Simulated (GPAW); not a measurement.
# The band structure of KH

A single layer of KH with a hexagonal cell, flat, a = 4.461 Å in the plane. These bands were calculated in GPAW with the PBE functional (a plane-wave cutoff of 600 eV). Dots are the computed points. Zero is the top of the valence band.

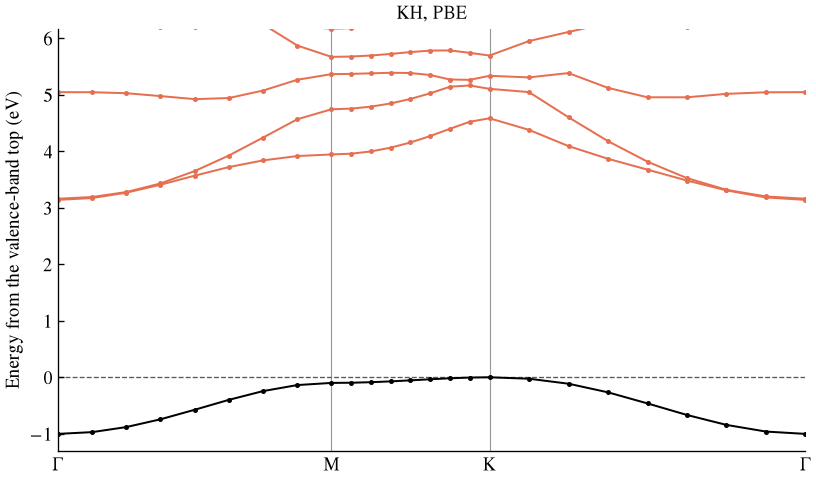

Along this path the valence-band top lies at K and the conduction-band bottom at Γ. The gap between them is 3.14 eV and indirect; the smallest vertical gap is 4.05 eV, at M. The uppermost valence band stands alone and spans 1.0 eV. PBE as a rule gives too small a gap, so the measured one is probably larger.

| point | highest filled (eV) | lowest empty (eV) | difference (eV) |
| --- | --- | --- | --- |
| Γ | −1.00 | 3.14 | 4.14 |
| M | −0.10 | 3.95 | 4.05 |
| K | 0.00 | 4.59 | 4.59 |

Wall times in the study that this comes from, which may hold more runs than are used here (GPAW, PBE, KH, 2 atoms, cutoff 600 eV), all on 4 MPI ranks of Arm Neoverse V1, shared host:

| run | k-mesh | wall time |
| --- | --- | --- |
| SCF | 9×9×1 | 10 s |
| bands | – | 20 s |

Each time is that of one step. Some steps read the files of earlier runs, which need not all be listed here.
